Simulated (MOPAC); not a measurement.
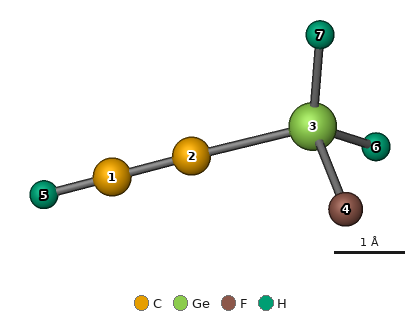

Fig. 1: The input geometry (ball-and-stick view, seen at a tilt; atoms are numbered from 1 in the order of the input). Sticks mark near contacts.

Run report: C2H3FGe, frequency calculation (part 1 of 2)

The run: frequency calculation of C2H3FGe, SMILES C#[C][GeH2][F]. Method and program: PM6, closed shell (MOPAC 23.2.5).

The geometry was optimised with PM6.

## Input file (run.mop)
```
PM6 THERMO(298,398,100) FORCE AUX(PRECISION=6) T=10M THREADS=1
C2H3FGe

C      1.531416 1    -1.023848 1     0.716560 1
C      0.626093 1    -0.353215 1     0.291735 1
Ge    -0.775339 1     0.634247 1    -0.368288 1
F     -1.892543 1    -0.584852 1    -1.020763 1
H      2.312156 1    -1.596803 1     1.083414 1
H     -1.558198 1     1.293554 1     0.735107 1
H     -0.369035 1     1.438351 1    -1.573843 1
```

Run on 1 thread of Intel Xeon @ 2.50GHz (Skylake/Cascade Lake), 64 GiB of memory available, shared host.

Run as:
```bash
mopac run.mop
```

## What the program printed
```
MOPAC v23.2.5
PM6 CALCULATION RESULTS

 *  PM6        - The PM6 Hamiltonian to be used
 *  FORCE      - FORCE CALCULATION SPECIFIED
 *  THREADS=1  - MULTI-THREADING NOT USED
 *  AUX        - OUTPUT AUXILIARY INFORMATION
 *  THERMO     - THERMODYNAMIC QUANTITIES TO BE CALCULATED
PM6 THERMO(298,398,100) FORCE AUX(PRECISION=6) T=10M THREADS=1
 C2H3FGe

   ATOM   CHEMICAL          X               Y               Z
  NUMBER   SYMBOL      (ANGSTROMS)     (ANGSTROMS)     (ANGSTROMS)

     1       C          1.53141600  *  -1.02384800  *   0.71656000  *
     2       C          0.62609300  *  -0.35321500  *   0.29173500  *
     3      Ge         -0.77533900  *   0.63424700  *  -0.36828800  *
     4       F         -1.89254300  *  -0.58485200  *  -1.02076300  *
     5       H          2.31215600  *  -1.59680300  *   1.08341400  *
     6       H         -1.55819800  *   1.29355400  *   0.73510700  *
     7       H         -0.36903500  *   1.43835100  *  -1.57384300  *

          CARTESIAN COORDINATES

    NO.       ATOM           X           Y           Z

     1         C          1.5314     -1.0238      0.7166
     2         C          0.6261     -0.3532      0.2917
     3        Ge         -0.7753      0.6342     -0.3683
     4         F         -1.8925     -0.5849     -1.0208
     5         H          2.3122     -1.5968      1.0834
     6         H         -1.5582      1.2936      0.7351
     7         H         -0.3690      1.4384     -1.5738

           Empirical Formula: C2 H3 Ge F  =     7 atoms

      MOLECULAR POINT GROUP   :   Cs

      RHF CALCULATION, NO. OF DOUBLY OCCUPIED LEVELS = 11

          HEAT OF FORMATION =      -5.254821 KCALS/MOLE

          CARTESIAN COORDINATE DERIVATIVES

   NUMBER  ATOM         X            Y            Z

     1       C      0.009160     0.005759    -0.007517
     2       C     -0.021037     0.001927    -0.014893
     3      Ge      0.012085    -0.002473     0.024357
     4       F      0.003880     0.004721    -0.017659
     5       H      0.005295    -0.007845     0.012301
     6       H     -0.006505    -0.013360    -0.003846
     7       H     -0.002877     0.011272     0.007256

 DIPOLE           X         Y         Z       TOTAL
 POINT-CHG.     0.287    -3.811     0.062     3.823
 HYBRID        -0.637     0.512    -0.008     0.817
 SUM           -0.349    -3.300     0.054     3.319

          GRADIENT NORM =   0.05100

          MOLECULAR WEIGHT =  118.63

          ROTATIONAL CONSTANTS IN CM(-1)

          A =    0.37420789   B =    0.10628667   C =    0.08564373

           PRINCIPAL MOMENTS OF INERTIA IN UNITS OF 10**(-40)*GRAM-CM**2

          A =       74.8053   B =      263.3703   C =      326.8511

          ORIENTATION OF MOLECULE IN FORCE CALCULATION

    NO.       ATOM         X         Y         Z

     1          C      -2.5845   -0.3028    0.0043
     2          C      -1.3804   -0.3028    0.0043
     3         Ge       0.4561   -0.2601    0.0043
     4          F       0.8473    1.4738   -0.0237
     5          H      -3.6201   -0.3074    0.0046
     6          H       1.0227   -0.7411    1.3130
     7          H       1.0238   -0.7826   -1.2879

    FIRST DERIVATIVES WILL BE USED IN THE CALCULATION OF SECOND DERIVATIVES

          ESTIMATED TIME TO COMPLETE CALCULATION =        0.16 SECONDS

    FOR POINT-GROUP Cs   THERE ARE   2 UNIQUE SYMMETRY FUNCTIONS.

 STEP:   1 TIME =     0.00 SECS, INTEGRAL =      0.00 TIME LEFT:    599.99
 STEP:   2 TIME =     0.00 SECS, INTEGRAL =      0.01 TIME LEFT:    599.99
 STEP:   3 TIME =     0.00 SECS, INTEGRAL =      0.01 TIME LEFT:    599.98
 STEP:   4 TIME =     0.00 SECS, INTEGRAL =      0.02 TIME LEFT:    599.98
 STEP:   5 TIME =     0.00 SECS, INTEGRAL =      0.02 TIME LEFT:    599.98
 STEP:   6 TIME =     0.00 SECS, INTEGRAL =      0.02 TIME LEFT:    599.97
 STEP:   7 TIME =     0.00 SECS, INTEGRAL =      0.03 TIME LEFT:    599.97
 STEP:   8 TIME =     0.01 SECS, INTEGRAL =      0.04 TIME LEFT:    599.96
 STEP:   9 TIME =     0.00 SECS, INTEGRAL =      0.04 TIME LEFT:    599.96
 STEP:  10 TIME =     0.01 SECS, INTEGRAL =      0.05 TIME LEFT:    599.95
 STEP:  11 TIME =     0.00 SECS, INTEGRAL =      0.05 TIME LEFT:    599.95
 STEP:  12 TIME =     0.01 SECS, INTEGRAL =      0.06 TIME LEFT:    599.94
 STEP:  13 TIME =     0.01 SECS, INTEGRAL =      0.07 TIME LEFT:    599.93
 STEP:  14 TIME =     0.00 SECS, INTEGRAL =      0.07 TIME LEFT:    599.93
 STEP:  15 TIME =     0.00 SECS, INTEGRAL =      0.07 TIME LEFT:    599.92
 STEP:  16 TIME =     0.00 SECS, INTEGRAL =      0.08 TIME LEFT:    599.92
 STEP:  17 TIME =     0.00 SECS, INTEGRAL =      0.08 TIME LEFT:    599.91
 STEP:  18 TIME =     0.00 SECS, INTEGRAL =      0.09 TIME LEFT:    599.91
 STEP:  19                       INTEGRAL =      0.09 TIME LEFT:    599.91
 STEP:  20                       INTEGRAL =      0.09 TIME LEFT:    599.91
 STEP:  21                       INTEGRAL =      0.09 TIME LEFT:    599.91

(To convert to Hartree/Bohr^2, multiply by (10^(-21) x N x a0^2)/(4.184 x 627.51) =  0.0642)

           FORCE MATRIX IN MILLIDYNES/ANGSTROM

                  C  1       C  2      Ge  3       F  4       H  5       H  6
 ------------------------------------------------------------------------------
     C    1  23.356270
     C    2  19.053157  23.017379
    Ge    3   0.372710   3.009760   8.098498
     F    4   0.011038   0.322224   3.177718   3.727539
     H    5   3.941543   0.544795   0.112958   0.020311   4.425398
     H    6   0.017744   0.279223   2.869070   0.262727   0.014065   3.253197
     H    7   0.017736   0.279272   2.868642   0.261611   0.013970   0.217712

                  H  7
 ------------------
     H    7   3.253197

          HEAT OF FORMATION =      -5.254821 KCALS/MOLE

          ZERO POINT ENERGY      23.282 KCAL/MOL

           NORMAL COORDINATE ANALYSIS (Total motion = 1 Angstrom)

   Root No.       1         2         3         4         5         6         7         8

                 1 A'      1 A"      2 A'      2 A"      3 A'      4 A'      3 A"      5 A'

                 135.7     271.2     362.2     523.3     569.7     616.5     635.8     744.0

           1   -0.0400    0.0000    0.0045    0.0000    0.2309   -0.0215   -0.0000   -0.0192
           2   -0.1793   -0.0014   -0.0850   -0.0002   -0.0014   -0.0064    0.0001   -0.0030
           3    0.0029   -0.0849    0.0014   -0.0135    0.0001    0.0001    0.0070    0.0000
           4   -0.0399   -0.0000    0.0038   -0.0000    0.2083   -0.0186    0.0000   -0.0159
           5    0.0270    0.0024    0.2967    0.0012    0.0223    0.0158   -0.0008    0.0205
           6   -0.0004    0.1510   -0.0048    0.0760   -0.0003   -0.0003   -0.0514   -0.0003
           7   -0.0396    0.0000    0.0181    0.0000   -0.0788   -0.0134   -0.0000   -0.0019
           8    0.0369   -0.0000   -0.0259   -0.0004   -0.0028   -0.0718    0.0000    0.0027
           9   -0.0006   -0.0020    0.0004   -0.0228    0.0000    0.0012    0.0020   -0.0000
          10    0.2124    0.0000   -0.0694   -0.0000   -0.0002    0.0640   -0.0000   -0.0022
          11   -0.0249   -0.0001   -0.0090    0.0005   -0.0032    0.2402    0.0004   -0.0538
          12    0.0004   -0.0081    0.0001    0.0303    0.0000   -0.0039    0.0218    0.0009
          13   -0.0395    0.0001    0.0064    0.0000    0.2361   -0.0231   -0.0000   -0.0204
          14   -0.3339   -0.0039   -0.3304   -0.0010   -0.0225   -0.0050    0.0006   -0.0052
          15    0.0054   -0.2420    0.0054   -0.0613    0.0004    0.0001    0.0356    0.0001
          16   -0.0795    0.2150   -0.0509   -0.1842    0.1055    0.1282    0.3272    0.3094
          17   -0.0195   -0.0642   -0.0776    0.2980    0.0171    0.2705    0.2936    0.3099
          18   -0.0015   -0.1231    0.0068    0.1889   -0.0550    0.0527   -0.0362   -0.0171
          19   -0.0795   -0.2149   -0.0509    0.1841    0.1055    0.1282   -0.3272    0.3094
          20   -0.0195    0.0601   -0.0778   -0.2917    0.0189    0.2686   -0.2946    0.3103
          21    0.0021   -0.1253   -0.0043    0.1986    0.0544   -0.0614   -0.0268    0.0072

   Root No.       9        10        11        12        13        14        15

                 6 A'      4 A"      7 A'      5 A"      8 A'      9 A'     10 A'

                 803.3     858.9     866.7    2316.3    2323.6    2381.5    2877.6

           1   -0.0185    0.0000    0.0015   -0.0000   -0.1401    0.0213   -0.1175
           2    0.0004   -0.0019   -0.1178    0.0000   -0.0002    0.0000   -0.0004
           3   -0.0000   -0.1181    0.0019   -0.0001   -0.0000   -0.0000   -0.0000
           4   -0.0147   -0.0000    0.0006    0.0000    0.1857   -0.0319    0.0512
           5    0.0012    0.0007    0.0425   -0.0000    0.0009    0.0003    0.0000
           6   -0.0000    0.0416   -0.0007   -0.0026    0.0000   -0.0000    0.0000
           7   -0.0031   -0.0000   -0.0003    0.0000   -0.0035   -0.0035   -0.0004
           8    0.0020    0.0000    0.0014   -0.0002    0.0013    0.0035   -0.0000
           9   -0.0000    0.0014   -0.0000   -0.0108   -0.0000   -0.0001    0.0000
          10    0.0030    0.0000    0.0003    0.0000   -0.0004   -0.0000    0.0000
          11    0.0212   -0.0000    0.0004   -0.0000   -0.0001    0.0015   -0.0000
          12   -0.0003   -0.0001   -0.0000   -0.0012    0.0000   -0.0000    0.0000
          13   -0.0200   -0.0002   -0.0025   -0.0000   -0.3751    0.0642    0.8223
          14   -0.0060    0.0133    0.8125    0.0000   -0.0006   -0.0001    0.0040
          15    0.0001    0.8205   -0.0132    0.0020   -0.0001    0.0000    0.0001
          16    0.2907    0.0085   -0.0048    0.1972    0.0445    0.1578   -0.0022
          17   -0.2814    0.0004   -0.0114   -0.1676   -0.0460   -0.1356    0.0013
          18   -0.2198   -0.0031   -0.0026    0.4180    0.1329    0.3855   -0.0034
          19    0.2905   -0.0085   -0.0048   -0.1974    0.0445    0.1580   -0.0022
          20   -0.2741   -0.0005   -0.0113    0.1810   -0.0503   -0.1480    0.0014
          21    0.2290   -0.0031    0.0029    0.4123   -0.1313   -0.3809    0.0033

           MASS-WEIGHTED COORDINATE ANALYSIS (NORMAL COORDINATES)

   Root No.       1         2         3         4         5         6         7         8

                 1 A'      1 A"      2 A'      2 A"      3 A'      4 A'      3 A"      5 A'

                 135.7     271.2     362.2     523.3     569.7     616.5     635.8     744.0

           1   -0.1083    0.0001    0.0131    0.0000    0.6128   -0.0561   -0.0000   -0.0984
           2   -0.4850   -0.0064   -0.2455   -0.0012   -0.0038   -0.0168    0.0006   -0.0154
           3    0.0078   -0.3958    0.0040   -0.0700    0.0002    0.0003    0.0370    0.0002
           4   -0.1080   -0.0002    0.0110   -0.0001    0.5528   -0.0485    0.0001   -0.0816
           5    0.0730    0.0114    0.8575    0.0064    0.0591    0.0413   -0.0044    0.1051
           6   -0.0012    0.7035   -0.0139    0.3926   -0.0008   -0.0007   -0.2703   -0.0017
           7   -0.2632    0.0000    0.1287    0.0001   -0.5144   -0.0858   -0.0000   -0.0244
           8    0.2453   -0.0004   -0.1843   -0.0047   -0.0183   -0.4611    0.0004    0.0334
           9   -0.0040   -0.0230    0.0031   -0.2895    0.0002    0.0075    0.0262   -0.0005
          10    0.7223    0.0000   -0.2524   -0.0001   -0.0006    0.2102   -0.0000   -0.0142
          11   -0.0847   -0.0008   -0.0327    0.0032   -0.0106    0.7888    0.0023   -0.3473
          12    0.0015   -0.0474    0.0004    0.1969    0.0002   -0.0127    0.1440    0.0056
          13   -0.0310    0.0001    0.0054    0.0000    0.1815   -0.0175   -0.0000   -0.0304
          14   -0.2616   -0.0053   -0.2766   -0.0015   -0.0173   -0.0038    0.0009   -0.0077
          15    0.0042   -0.3267    0.0045   -0.0917    0.0003    0.0001    0.0541    0.0001
          16   -0.0623    0.2902   -0.0426   -0.2757    0.0811    0.0970    0.4979    0.4600
          17   -0.0153   -0.0866   -0.0649    0.4461    0.0131    0.2046    0.4468    0.4607
          18   -0.0012   -0.1662    0.0057    0.2827   -0.0422    0.0398   -0.0551   -0.0254
          19   -0.0623   -0.2901   -0.0426    0.2755    0.0811    0.0970   -0.4979    0.4600
          20   -0.0152    0.0812   -0.0651   -0.4367    0.0145    0.2032   -0.4483    0.4612
          21    0.0017   -0.1691   -0.0036    0.2972    0.0418   -0.0464   -0.0408    0.0107

   Root No.       9        10        11        12        13        14        15

                 6 A'      4 A"      7 A'      5 A"      8 A'      9 A'     10 A'

                 803.3     858.9     866.7    2316.3    2323.6    2381.5    2877.6
```

The MOPAC run behind this (7 atoms in its input) took 0.14 s of wall time on one thread of Intel Xeon Platinum 8259CL (Skylake/Cascade Lake). The machine was shared with other jobs, which can slow a run.
